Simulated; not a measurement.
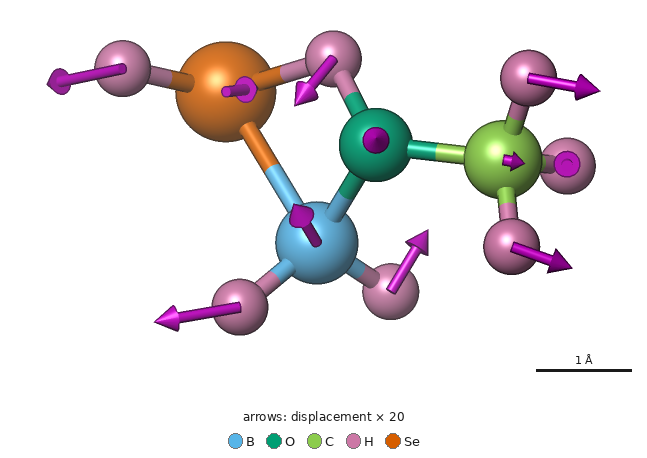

This is a constrained relaxation of CH₇BOSe. The starting structure is drawn; purple arrows show the displacements, 20 times their true length. The two geometries are superimposed by the best rigid fit.

The picture is a ball-and-stick view, seen at a tilt.

The reaction that was planned forms B1–Se7, O2–H6 and breaks B1–O2, H6–Se7 (atoms numbered from 1 in input order).

All numbers below come from an electronic-structure code, RKS PBE0-D4/def2-SVP.

The input:
```yaml
crystal:
  periodic: [false, false, false]
  atoms:
    - {symbol: B, position_ang: [-0.850400, 0.133200, -0.679100]}
    - {symbol: O, position_ang: [0.108000, 0.078100, 0.517000]}
    - {symbol: C, position_ang: [0.606300, -1.164700, 0.946700]}
    - {symbol: H, position_ang: [-1.951700, 0.412800, -0.376300]}
    - {symbol: H, position_ang: [-0.688400, -0.735300, -1.462500]}
    - {symbol: H, position_ang: [0.801500, 1.011300, -0.143100]}
    - {symbol: Se, position_ang: [0.183700, 1.880700, -1.453000]}
    - {symbol: H, position_ang: [1.311000, -0.987100, 1.760800]}
    - {symbol: H, position_ang: [-0.221400, -1.777700, 1.311500]}
    - {symbol: H, position_ang: [1.108300, -1.699600, 0.133400]}
    - {symbol: H, position_ang: [-0.406900, 2.848200, -0.555300]}
basis:
  gaussian: {orbitals: def2-SVP}
hamiltonian: {xc: pbe0, dispersion: d4}
relax: {f_tol: 0.04, max_steps: 150, escape_saddle: false, constraints: [{distance: [0, 6]}, {distance: [1, 5]}, {distance: [0, 1]}, {distance: [5, 6]}]}
```

Launched with:
```bash
dft run in.yaml --threads 8 --pin off --events-out ev --progress --plain --max-ram 19148MiB
```

Question: Which element moves most?

Answer: Hydrogen: up to 0.064 Å, against 0.036 Å for oxygen.

Question: What did the optimiser do to the structure, and how much energy did it gain?

Answer: H11 moves most after the best rigid fit: 0.064 Å. Largest moves by element: H 0.064 Å, O 0.036 Å, B 0.035 Å, Se 0.030 Å, C 0.012 Å. Among the contacts that change: B1–H5 1.181 → 1.217 Å, B1–H4 1.176 → 1.210 Å, Se7–H11 1.446 → 1.473 Å, C3–H10 1.095 → 1.104 Å. Bond angles that change, for instance: H5–B1–Se7 106.9° → 104.2°. Over 3 geometry steps the energy falls by 5.51 kJ/mol. Largest force component left free by the constraints: 0.83 eV/Å at the start, 0.019 eV/Å at the end. The run took 3.3 s on 8 threads of Intel Xeon 6975P-C, with other jobs on the host.
